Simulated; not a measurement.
# Formation energy of La_Ga in GaN

La on a Ga site (La_Ga) in GaN (F4̄3m), in a supercell of 54 atoms. The energies are r²SCAN results of an electronic-structure code. Formation energies are given with chemical potentials of the pure elements. For Ga that is the Ga-rich limit. Other conditions shift all charge states alike, by an amount that depends on the compounds of La too. The solid line is the lowest formation energy, dotted lines continue each charge state, and the slope is the charge.

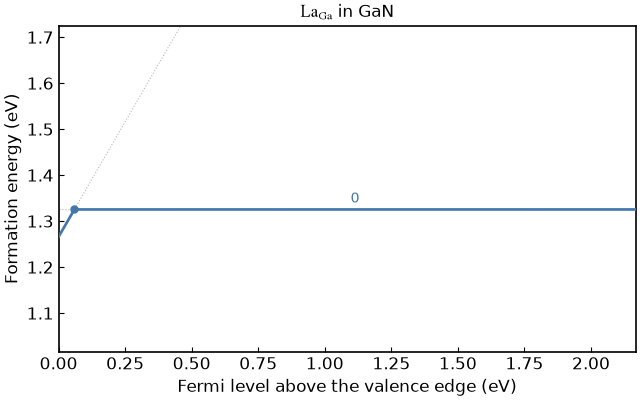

From the valence edge to the conduction edge the lowest charge state goes +1 → 0. The transition level is ε(+1/0) = 0.06 eV above the valence edge. ε(+1/0) lies so close to a band edge that a cell of 54 atoms can't tell it from a shallow level.

Charge states from +1 to −1 were run. In charge state −1 carriers would sit in a band of the host, so it is left out. The corrections for finite cell size reach 0.60 eV. The gap is 2.17 eV in r²SCAN, as a rule still less than the measured one. La is taken from the pure element. If one of its compounds is more stable under these conditions, the defect costs more, by the same amount in every charge state.

Values given without a source come from calculations.

Wall times in the study that this comes from, which may hold more runs than are used here, all on 4 threads of AMD EPYC 9R14 (Zen 4), shared host:

| run | level | formula | atoms | charge | k-mesh | cutoff | runs | wall time |
| --- | --- | --- | --- | --- | --- | --- | --- | --- |
| relaxation of atoms | r2SCAN, spin-polarised | LaGa26N27 | 54 | -1 | 2×2×2 | 500 eV | 1 | 6.5 min |
| relaxation of atoms | r2SCAN | LaGa26N27 | 54 | 0 | 2×2×2 | 500 eV | 1 | 3 min |
| relaxation of atoms | r2SCAN, spin-polarised | LaGa26N27 | 54 | +1 | 2×2×2 | 500 eV | 1 | 10 min |
| relaxation of atoms | r2SCAN | GaN | 2 | 0 | 6×6×6 | 500 eV | 1 | 1.4 s |
| SCF and fields at the nuclei, from a saved state | r2SCAN, spin-polarised | LaGa26N27 | 54 | -1 | 2×2×2 | 500 eV | 1 | 69 s |
| SCF, from a saved state | r2SCAN | LaGa26N27 | 54 | 0 | 2×2×2 | 500 eV | 3 | 31 to 51 s each |
| SCF and fields at the nuclei, from a saved state | r2SCAN, spin-polarised | LaGa26N27 | 54 | +1 | 2×2×2 | 500 eV | 1 | 78 s |
| SCF and bands | r2SCAN | GaN | 2 | 0 | 6×6×6 | 500 eV | 1 | 1.2 s |
| place-levels (post-processing) | r2SCAN | LaGa26N27 | 54 | 0 | – | – | 1 | 0.39 s |

Each time is that of one step. Some steps read the files of earlier runs, which need not all be listed here.
